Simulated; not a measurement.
**Simulated STM of Ag(110)-(2x1)-Sb surface alloy**

Aim: Tersoff-Hamann images and vacuum spectra of Ag(110)-(2x1)-Sb surface alloy.

Calculated with an electronic-structure code; plane-wave DFT, LDA, built-in PAW, in the first sound run; inputs show where later runs differ.

## 1. Set-up

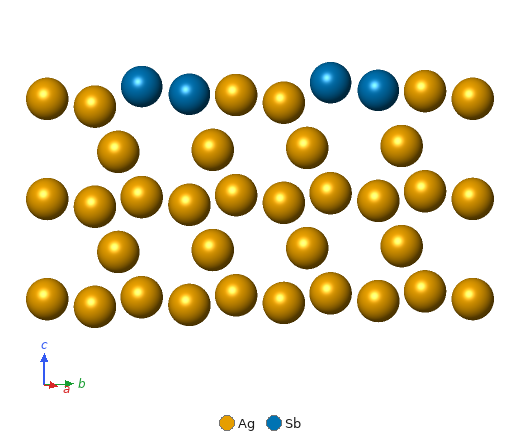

The cell as given, from the side, with the c axis up (silver orange, antimony blue). 1×2×1 cells are drawn. Some periodic images of atoms are drawn too.

The cell holds 10 atoms: 9 Ag and 1 Sb. Cell: a = 4.090 Å, b = 5.784 Å, c = 23.084 Å, α = 90.0°, β = 90.0°, γ = 90.0°. Vacuum lies along c.

## 2. Relaxing the slab

The structure is relaxed first, because levels and dipoles at a surface follow the positions of the outer atoms.

Input file input.yaml:

```yaml
crystal:
  lattice:
    - [4.09, 0.0, 0.0]
    - [0.0, 5.7841334701, 0.0]
    - [0.0, 0.0, 23.0841334701]
  atoms:
    - { symbol: Ag, position: [0.0, 0.0, 0.3682182834] }
    - { symbol: Ag, position: [0.0, 0.5, 0.3682182834] }
    - { symbol: Ag, position: [0.5, 0.25, 0.4308601568] }
    - { symbol: Ag, position: [0.5, 0.75, 0.4308601568] }
    - { symbol: Ag, position: [0.0, 0.0, 0.4935020303] }
    - { symbol: Ag, position: [0.0, 0.5, 0.4935020303] }
    - { symbol: Ag, position: [0.5, 0.25, 0.5561439037] }
    - { symbol: Ag, position: [0.5, 0.75, 0.5561439037] }
    - { symbol: Ag, position: [0.0, 0.0, 0.6187857772] }
    - { symbol: Sb, position: [0.0, 0.5, 0.6317817166] }
kpoints:
  mp_grid: { grid: [7, 5, 1] }
hamiltonian:
  xc: lda
scf:
  occupations: { method: fermi_dirac, width: 0.1 }
  convergence: { dr2_threshold: 1.0e-08 }
efield:
  axis: 3
  dipole_correction: true
  ramp_position: 0.97
  ramp_width: 0.06
relax:
  f_tol: 0.015
  max_steps: 90
  constraints: [{ sites: [0, 1, 2, 3] }]
output:
  write_potential: true
  write_density: true
  volumetric_format: npy
```

On the command line:

```sh
> dft run input.yaml --threads 4 --pin off --max-ram 6144MiB --backend cpu --events-out ev --progress --plain --runs-dir out
```

Numbers of over 12 decimals in the logs are rounded to 6 here.

The log of the run:

```text
Engine: dft, x86_64-unknown-linux-gnu
Pseudopotentials: kind: paw
Pseudopotential: Ag, paw, valence charge 19, recommended cutoff 420 eV (normal), Ag.paw
Pseudopotential: Sb, paw, valence charge 15, recommended cutoff 420 eV (normal), Sb.paw
Functional definition: SPW92
  exchange = slater_x
  correlation = pw_c
Crystal: 10 atoms, lattice volume = 546.104 Å³
Basis set: ecut = 420 eV, 10691 PW (Γ)
Bands: 112, of which v1, the nominal top of the filled ones, is band 93 counted from 1 (92 counted from 0)
Symmetry: 4 space group operations
Space group: Pmm2 (ITA 25), of the structure as read, at distance tolerance 8.2e-5 Å
k-points: 12 of 35
Non-local potential: Ag, projectors of the file, l = 0: 3, l = 1: 2, l = 2: 2, l = 3: 1
Non-local potential: Sb, projectors of the file, l = 0: 2, l = 1: 2, l = 2: 2, l = 3: 2
PAW form: soft (Blöchl's): semilocal exchange-correlation on the pseudo side does not see the compensation charge
PAW frozen core: Ag, regenerated for the run's functional, and the local potential with it (the file was generated under x = pbe(κ = 0.804, μ = 0.219515), c = pbe(β = 0.066725))
PAW frozen core: Sb, regenerated for the run's functional, and the local potential with it (the file was generated under x = pbe(κ = 0.804, μ = 0.219515), c = pbe(β = 0.066725))
PAW one-centre angular grid: Ag, 590 points (default); XC on 64 Gauss nodes
PAW one-centre angular grid: Sb, 590 points (default); XC on 64 Gauss nodes
Initial density: superposition of atomic densities (neutral atoms: chi_scale 0, normalization atom), corrected by the library's trained network
Initial wavefunctions: pseudopotential atomic-orbital guess
Functional: x = slater, c = lda
SCF iter   1: F=—  HF=-73455.546268 eV  |F-HF|=—  |Δ(HF+E_count)|=         —  Δρ=7.02e-3  dr2=2.55e-1  ethr=1.77e-3  p=-0.028 e·Å  D=-9.24e-3 V/Å  ΔV_dip=0.21 eV  dr2_dipole=3.55e-3  V_vac-E_F(+/−)=4.72/4.50 eV  ⟨swp⟩=8.0  Hψ=5730  notcnv=0  defer=50
efield: sawtooth ramp at fractional position 0.9700 (set: `efield.ramp_position`, or a place that a band, a saddle search or an elastic batch's reference lends), width 0.0600; the density the first Hamiltonian is built on has a dipole p = -0.028 e·Å; the dipole correction subtracts the counter field D = -9.24e-3 V/Å, which shifts the + side's vacuum level by +0.21 eV against the − side's; the planar-averaged density in the ramp window peaks in size at 7.9e-6 e/Å³
preconditioner: auto → LDOS  [metal: Δε(μ)=0.121 eV  Ē_g=8.531 eV  σ=0.100 eV  W_gap=0.28  n_scr=118 (ndim 8)  ℏωp=16.2 eV  f_vac=0.613  D(μ)=3.44/eV (n_scr^D=6)  β→1.0]
SCF iter   2: F=—  HF=-73455.627249 eV  |F-HF|=—  |Δ(HF+E_count)|=   8.10e-2  Δρ=1.02e-2  dr2=4.75e-1  ethr=1.37e-4  p=-0.009 e·Å  D=-2.88e-3 V/Å  ΔV_dip=0.07 eV  dr2_dipole=1.84e-3  V_vac-E_F(+/−)=4.75/4.68 eV  ⟨swp⟩=2.5  Hψ=2814  notcnv=0  defer=91
SCF iter   3: F=—  HF=-73455.488094 eV  |F-HF|=—  |Δ(HF+E_count)|=   1.39e-1  Δρ=1.21e-3  dr2=7.11e-3  ethr=1.37e-4  p=-0.010 e·Å  D=-3.25e-3 V/Å  ΔV_dip=0.08 eV  dr2_dipole=1.45e-4  V_vac-E_F(+/−)=4.71/4.63 eV  ⟨swp⟩=2.0  Hψ=2482  notcnv=0  defer=91
SCF iter   4: F=—  HF=-73455.485720 eV  |F-HF|=—  |Δ(HF+E_count)|=   2.37e-3  Δρ=2.81e-4  dr2=4.58e-4  ethr=3.82e-6  p=-0.007 e·Å  D=-2.41e-3 V/Å  ΔV_dip=0.06 eV  dr2_dipole=1.47e-5  V_vac-E_F(+/−)=4.69/4.64 eV  ⟨swp⟩=3.0  Hψ=2682  notcnv=0  defer=91
SCF iter   5: F=—  HF=-73455.485594 eV  |F-HF|=—  |Δ(HF+E_count)|=   1.26e-4  Δρ=8.66e-5  dr2=5.42e-5  ethr=2.46e-7  p=-0.007 e·Å  D=-2.22e-3 V/Å  ΔV_dip=0.05 eV  dr2_dipole=5.74e-6  V_vac-E_F(+/−)=4.69/4.64 eV  ⟨swp⟩=2.1  Hψ=2318  notcnv=0  defer=91
SCF iter   6: F=—  HF=-73455.485592 eV  |F-HF|=—  |Δ(HF+E_count)|=   1.69e-6  Δρ=2.91e-5  dr2=9.11e-6  ethr=2.91e-8  p=-0.006 e·Å  D=-1.96e-3 V/Å  ΔV_dip=0.05 eV  dr2_dipole=2.08e-6  V_vac-E_F(+/−)=4.69/4.64 eV  ⟨swp⟩=2.2  Hψ=2285  notcnv=0  defer=91
SCF iter   7: F=—  HF=-73455.485653 eV  |F-HF|=—  |Δ(HF+E_count)|=   6.04e-5  Δρ=7.78e-6  dr2=4.97e-7  ethr=4.90e-9  p=-0.006 e·Å  D=-1.84e-3 V/Å  ΔV_dip=0.04 eV  dr2_dipole=1.56e-7  V_vac-E_F(+/−)=4.69/4.64 eV  ⟨swp⟩=2.0  Hψ=1983  notcnv=0  defer=91
SCF iter   8: F=—  HF=-73455.485653 eV  |F-HF|=—  |Δ(HF+E_count)|=   7.50e-8  Δρ=3.30e-6  dr2=8.64e-8  ethr=2.67e-10  p=-0.005 e·Å  D=-1.80e-3 V/Å  ΔV_dip=0.04 eV  dr2_dipole=1.87e-8  V_vac-E_F(+/−)=4.69/4.64 eV  ⟨swp⟩=2.0  Hψ=1984  notcnv=0  defer=91
SCF iter   9: F=—  HF=-73455.485653 eV  |F-HF|=—  |Δ(HF+E_count)|=   2.82e-8  Δρ=1.18e-6  dr2=1.07e-8  ethr=4.65e-11  p=-0.005 e·Å  D=-1.78e-3 V/Å  ΔV_dip=0.04 eV  dr2_dipole=1.02e-9  V_vac-E_F(+/−)=4.68/4.64 eV  ⟨swp⟩=2.0  Hψ=1937  notcnv=0  defer=91
SCF iter  10: F=-73455.485653 eV  HF=-73455.485653 eV  |F-HF|=3.49e-10  |Δ(HF+E_count)|=   2.95e-9  Δρ=3.79e-7  dr2=1.38e-9  ethr=5.38e-12  p=-0.005 e·Å  D=-1.77e-3 V/Å  ΔV_dip=0.04 eV  dr2_dipole=1.03e-11  V_vac-E_F(+/−)=4.68/4.64 eV  ⟨swp⟩=8.7  Hψ=7872  notcnv=0
SCF 1 converged in 10 iterations: F = -73455.485653 eV  dr2 = 1.38e-9
  greatest PAW one-centre occupation: 1.002 electrons in one spin orbital (limit 2), on the Ag atom at site 7 (counted from 0), in its partial waves of l = 0
relax step   1: F+E_penalty+E_count = -73455.48565289 eV  Δ(F+E_penalty+E_count) = +0.000e0 eV  max|allowed force component| = 9.574e-1 eV/Å  Δτ_max = 0.0000 Å  (10 SCF iters, accepted)
Initial density: handed on by an earlier stage of this run
Initial wavefunctions: those handed on with the density
iter 1 solved again at ethr=1.65e-5 eV; its pass at ethr=3.10e-3 eV (dr2=3.06e-2 eV) is discarded
SCF iter   1: F=—  HF=-73455.687545 eV  |F-HF|=—  |Δ(HF+E_count)|=         —  Δρ=2.45e-3  dr2=2.79e-2  ethr=1.65e-5  p=-0.005 e·Å  D=-1.77e-3 V/Å  ΔV_dip=0.04 eV  dr2_dipole=1.99e-6  V_vac-E_F(+/−)=4.65/4.61 eV  ⟨swp⟩=2.0  Hψ=5322  notcnv=0  defer=97
efield: sawtooth ramp at fractional position 0.9700 (set: `efield.ramp_position`, or a place that a band, a saddle search or an elastic batch's reference lends), width 0.0600; the density the first Hamiltonian is built on has a dipole p = -0.005 e·Å; the dipole correction subtracts the counter field D = -1.77e-3 V/Å, which shifts the + side's vacuum level by +0.04 eV against the − side's; the planar-averaged density in the ramp window peaks in size at 6.4e-7 e/Å³
preconditioner: auto → LDOS  [metal: Δε(μ)=0.151 eV  Ē_g=8.744 eV  σ=0.100 eV  W_gap=0.36  n_scr=118 (ndim 8)  ℏωp=16.2 eV  f_vac=0.619  D(μ)=3.32/eV (n_scr^D=6)  β→1.0]
[...]
SCF iter   7: F=—  HF=-73455.771917 eV  |F-HF|=—  |Δ(HF+E_count)|=   2.39e-5  Δρ=3.53e-6  dr2=6.85e-8  ethr=7.14e-10  p=-0.005 e·Å  D=-1.76e-3 V/Å  ΔV_dip=0.04 eV  dr2_dipole=8.19e-9  V_vac-E_F(+/−)=4.61/4.57 eV  ⟨swp⟩=2.8  Hψ=2856  notcnv=0  defer=109
SCF iter   8: F=-73455.771917 eV  HF=-73455.771917 eV  |F-HF|=2.44e-9  |Δ(HF+E_count)|=   8.87e-8  Δρ=1.11e-6  dr2=7.62e-9  ethr=5.38e-12  p=-0.005 e·Å  D=-1.77e-3 V/Å  ΔV_dip=0.04 eV  dr2_dipole=1.38e-9  V_vac-E_F(+/−)=4.61/4.57 eV  ⟨swp⟩=10.0  Hψ=8829  notcnv=0
SCF 3 converged in 8 iterations: F = -73455.771917 eV  dr2 = 7.62e-9
relax step   3: F+E_penalty+E_count = -73455.77191682 eV  Δ(F+E_penalty+E_count) = -9.291e-2 eV  max|allowed force component| = 1.543e-1 eV/Å  Δτ_max = 0.1985 Å  (8 SCF iters, accepted)
[...]
relax step   4: F+E_penalty+E_count = -73455.78435276 eV  Δ(F+E_penalty+E_count) = -1.244e-2 eV  max|allowed force component| = 5.526e-2 eV/Å  Δτ_max = 0.0757 Å  (8 SCF iters, accepted)
SCF iter   1: F=—  HF=-73455.785947 eV  |F-HF|=—  |Δ(HF+E_count)|=         —  Δρ=5.00e-4  dr2=1.20e-3  ethr=5.92e-6  p=-0.009 e·Å  D=-2.98e-3 V/Å  ΔV_dip=0.07 eV  dr2_dipole=1.45e-5  V_vac-E_F(+/−)=4.61/4.54 eV  ⟨swp⟩=3.0  Hψ=3376  notcnv=0  defer=111
efield: sawtooth ramp at fractional position 0.9700 (set: `efield.ramp_position`, or a place that a band, a saddle search or an elastic batch's reference lends), width 0.0600; the density the first Hamiltonian is built on has a dipole p = -0.009 e·Å; the dipole correction subtracts the counter field D = -2.98e-3 V/Å, which shifts the + side's vacuum level by +0.07 eV against the − side's; the planar-averaged density in the ramp window peaks in size at 8.1e-7 e/Å³
preconditioner: auto → LDOS  [metal: Δε(μ)=0.058 eV  Ē_g=8.903 eV  σ=0.100 eV  W_gap=0.14  n_scr=118 (ndim 8)  ℏωp=16.2 eV  f_vac=0.628  D(μ)=3.19/eV (n_scr^D=6)  β→1.0]
SCF iter   2: F=—  HF=-73455.785773 eV  |F-HF|=—  |Δ(HF+E_count)|=   1.74e-4  Δρ=3.72e-4  dr2=1.55e-3  ethr=6.43e-7  p=-0.008 e·Å  D=-2.53e-3 V/Å  ΔV_dip=0.06 eV  dr2_dipole=2.81e-4  V_vac-E_F(+/−)=4.61/4.55 eV  ⟨swp⟩=2.6  Hψ=2695  notcnv=0  defer=111
SCF iter   3: F=—  HF=-73455.785442 eV  |F-HF|=—  |Δ(HF+E_count)|=   3.32e-4  Δρ=5.01e-5  dr2=3.06e-5  ethr=6.43e-7  p=-0.009 e·Å  D=-2.82e-3 V/Å  ΔV_dip=0.07 eV  dr2_dipole=7.90e-6  V_vac-E_F(+/−)=4.61/4.55 eV  ⟨swp⟩=2.1  Hψ=1858  notcnv=0  defer=111
SCF iter   4: F=—  HF=-73455.785471 eV  |F-HF|=—  |Δ(HF+E_count)|=   2.90e-5  Δρ=5.30e-5  dr2=1.52e-5  ethr=1.64e-8  p=-0.009 e·Å  D=-2.82e-3 V/Å  ΔV_dip=0.07 eV  dr2_dipole=9.41e-9  V_vac-E_F(+/−)=4.61/4.54 eV  ⟨swp⟩=2.9  Hψ=2606  notcnv=0  defer=111
SCF iter   5: F=—  HF=-73455.785483 eV  |F-HF|=—  |Δ(HF+E_count)|=   1.29e-5  Δρ=6.03e-6  dr2=2.10e-7  ethr=8.18e-9  p=-0.009 e·Å  D=-2.83e-3 V/Å  ΔV_dip=0.07 eV  dr2_dipole=3.75e-9  V_vac-E_F(+/−)=4.61/4.54 eV  ⟨swp⟩=2.0  Hψ=2276  notcnv=0  defer=111
SCF iter   6: F=—  HF=-73455.785483 eV  |F-HF|=—  |Δ(HF+E_count)|=   5.73e-8  Δρ=1.83e-6  dr2=1.72e-8  ethr=1.13e-10  p=-0.009 e·Å  D=-2.82e-3 V/Å  ΔV_dip=0.07 eV  dr2_dipole=2.56e-10  V_vac-E_F(+/−)=4.61/4.54 eV  ⟨swp⟩=3.0  Hψ=2344  notcnv=0  defer=111
SCF iter   7: F=-73455.785484 eV  HF=-73455.785484 eV  |F-HF|=2.52e-9  |Δ(HF+E_count)|=   5.87e-8  Δρ=6.57e-7  dr2=2.31e-9  ethr=5.38e-12  p=-0.008 e·Å  D=-2.81e-3 V/Å  ΔV_dip=0.06 eV  dr2_dipole=1.57e-10  V_vac-E_F(+/−)=4.61/4.54 eV  ⟨swp⟩=9.0  Hψ=8335  notcnv=0
SCF 5 converged in 7 iterations: F = -73455.785484 eV  dr2 = 2.31e-9
relax step   5: F+E_penalty+E_count = -73455.78548355 eV  Δ(F+E_penalty+E_count) = -1.131e-3 eV  max|allowed force component| = 7.402e-3 eV/Å  Δτ_max = 0.0162 Å  (7 SCF iters, accepted)
NSCF: frozen V_eff on 12 k-points
the band table was solved once a step of the walk had ended and its energy, with any forces and stress, was formed, with the checks that follow a solve (7104 applications of the Hamiltonian). They found nothing against the state; the energy, forces and stress were not computed again (output.eigenvalues in the input reference)
WARN: The output density's exchange-correlation potential varies sharply where the density is thin. Do not read a vacuum level from v_tot or v_xc, or from such a field of the output density. On a cell that repeats whose density bears no net charge and no dipole along the vacuum's axis use v_es (v_loc + v_h of the components); under efield.dipole_correction with no amplitude use v_es + v_field, which holds any externa [...]
SCF converged after 7 iterations
Free energy (F): -73455.785484 eV
Harris-Foulkes:  -73455.785484 eV  (|F-HF|=2.52e-9)
Internal energy: -73455.676278 eV  (E = F + TS)
E sigma→0 (E₀):  -73455.730881 eV
Entropy (-TS):   -0.109206 eV (-10.921 meV/atom)
Fermi energy:    2.290050 eV
Dipole field:    D = -0.002802 V/Å  (p = -0.008456 e·Å, saw-weighted, corrected)
Work function:   Φ+ = 4.6094 eV   Φ− = 4.5447 eV
Levels:          The Fermi level and band energies are counted from a zero that moves with the ramp; work functions are not
--- Per-component energies (eV) ---
  E_band       = -4957.756448
  E_kinetic    = 4956.615749
  E_local      = -273464.923930  (includes V_loc(G=0)·N_el)
  E_nonlocal   = 1147.054497
  E_hartree    = 134413.490707
  E_xc         = -1787.640755
  E_vxc        = -2204.415241  (∫ρ·V_xc dr)
  E_paw        = -38362.070688  (= ΣΔE_a)
  E_vpaw       = -4218.913047  (= ΣTr[D̂ρ^β])
  E_aug_tail   = 0.002332  (compensation charges beyond the density's cutoff)
  E_efield     = 0.000012  (sawtooth field / dipole correction)
  E_vefield    = -0.153964  (∫n·V_field dr)
  E_ewald      = 99634.713707
  E_core_change = 7.082091  (= ΣΔE_core)
  E_smearing   = -0.109206  (= −TS)
  E_closure    = 0.000000  (closes the sum)
  Σ components = -73455.785484   (vs F -73455.785484, Δ=0.00e0)
--- Forces (eV/Å), atoms counted from 1 ---
  atom   1  Ag     0.00000000     0.00000000     0.42784906
  atom   2  Ag     0.00000000     0.00000000     0.64526972
  atom   3  Ag    -0.00000000    -0.04725225    -0.53777887
  atom   4  Ag    -0.00000000     0.04725225    -0.53777887
  atom   5  Ag     0.00000000     0.00000000     0.00521740
  atom   6  Ag    -0.00000000     0.00000000    -0.00260827
  atom   7  Ag    -0.00000000    -0.00210356     0.00370149
  atom   8  Ag     0.00000000     0.00210356     0.00370149
  atom   9  Ag    -0.00000000     0.00000000    -0.00740204
  atom  10  Sb    -0.00000000     0.00000000    -0.00033346
  max |Σ_I F_I| component: 1.62e-4 eV/Å
--- Band table (eV; the first three rows and the last of 12) ---
  k-point 0: bands = [... 89 lower, 0.5103, 0.6350, 1.8573, 2.1548, 2.3432, 2.6624, 3.7379, 4.2662, ... 15 higher]
  k-point 1: bands = [... 89 lower, -0.1294, 0.4638, 1.7164, 2.2697, 2.8989, 2.9490, 4.3975, 4.5657, ... 15 higher]
  k-point 2: bands = [... 89 lower, -0.5966, 0.0188, 1.3526, 2.5699, 3.4456, 3.9225, 4.7917, 5.3341, ... 15 higher]
  k-point 11: bands = [... 89 lower, 0.4242, 0.8592, 1.2931, 1.6415, 1.8614, 2.8407, 3.2878, 3.7848, ... 15 higher]
--- Relaxed structure (5 steps of the walk, 5 accepted, 0 SCFs on fresh bases) ---
  F+E_penalty+E_count = -73455.78548355 eV   max|allowed force component| = 7.402e-3 eV/Å
  atoms:
    - { symbol: Ag, position: [0.0, 0.0, 0.368218] }
    - { symbol: Ag, position: [0.0, 0.500000, 0.368218] }
    - { symbol: Ag, position: [0.500000, 0.250000, 0.430860] }
    - { symbol: Ag, position: [0.500000, 0.750000, 0.430860] }
    - { symbol: Ag, position: [-4.7596977039874615e-18, 0.0, 0.488438] }
    - { symbol: Ag, position: [-4.639918072776782e-18, 0.500000, 0.488566] }
    - { symbol: Ag, position: [0.500000, 0.248348, 0.551914] }
    - { symbol: Ag, position: [0.500000, 0.751652, 0.551914] }
    - { symbol: Ag, position: [-1.0734061605826994e-17, 0.0, 0.607366] }
    - { symbol: Sb, position: [-1.868339015364155e-17, 0.500000, 0.611904] }
```

Elapsed: 41 s, on 4 threads of Intel Xeon 6975P-C (Granite Rapids), shared host; peak memory 1.6 GiB.

Relaxation path:

| step | energy less that of the first step (eV) | largest force component (eV/Å) |
| --- | --- | --- |
| 1 | 0.0000 | 0.9574 |
| 2 | -0.1934 | 0.5601 |
| 3 | -0.2863 | 0.1543 |
| 4 | -0.2987 | 0.0553 |
| 5 | -0.2998 | 0.0074 |

The run keeps the 4 symmetry operations that it works with, so distortions that break them were not tested.

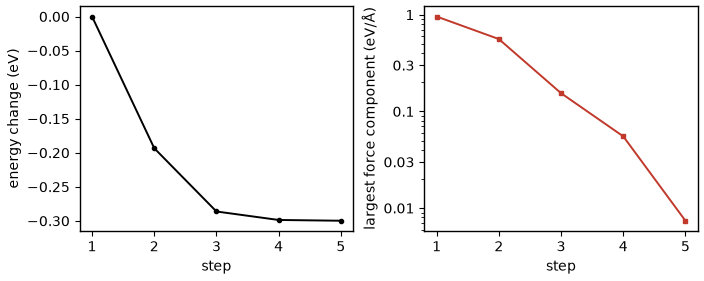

Energy and largest force along the relaxation.

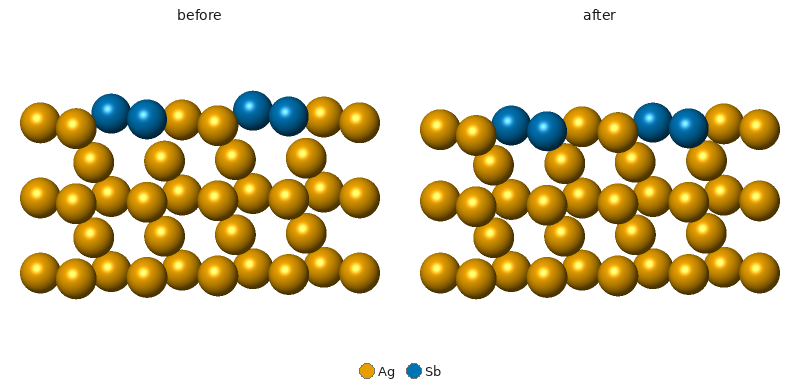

Before and after, at one scale.

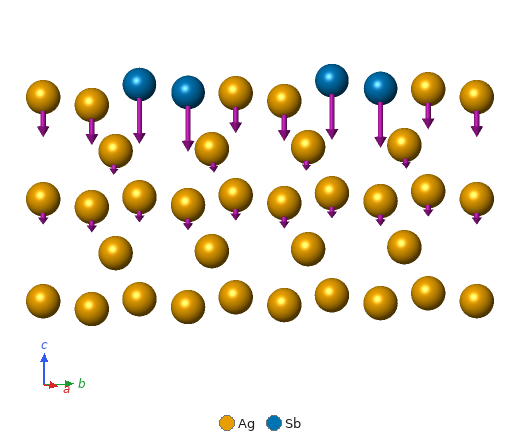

Displacements in the relaxation, exaggerated; the longest in the cell stands for 0.46 Å. 1×2×1 cells are drawn. Some periodic images of atoms are drawn too.

The atoms that moved most (Å):

| atom | dx | dy | dz | length |
| --- | --- | --- | --- | --- |
| Sb10 | 0.000 | 0.000 | -0.459 | 0.459 |
| Ag9 | 0.000 | 0.000 | -0.264 | 0.264 |
| Ag5 | 0.000 | 0.000 | -0.117 | 0.117 |
| Ag6 | 0.000 | 0.000 | -0.114 | 0.114 |
| Ag7 | 0.000 | -0.010 | -0.098 | 0.098 |
| Ag8 | 0.000 | 0.010 | -0.098 | 0.098 |

Numbers from this step:

* energy at zero smearing: -73455.7309 eV
* work function, upper face: 4.609 eV
* work function, lower face: 4.545 eV
* dipole along the normal: -0.008456 e·Å
* step between the vacuum levels: 0.06468 eV

The relaxation took 5 steps and lowered the energy by 0.30 eV; the largest force on the free atoms ends at 0.0074 eV/Å.

The work function of the upper face is 4.61 eV.

[end of part 1 of 3]

[Logs are printed without paths, hosts, clocks, repeated set-up lines and the standing remarks that a program may print on its own settings, such as how far it seeks lower states.]

[Hosts, paths, dates, database ids (printed as entryN), source tags and the programs' standing remarks are cut or masked in the printed files.]
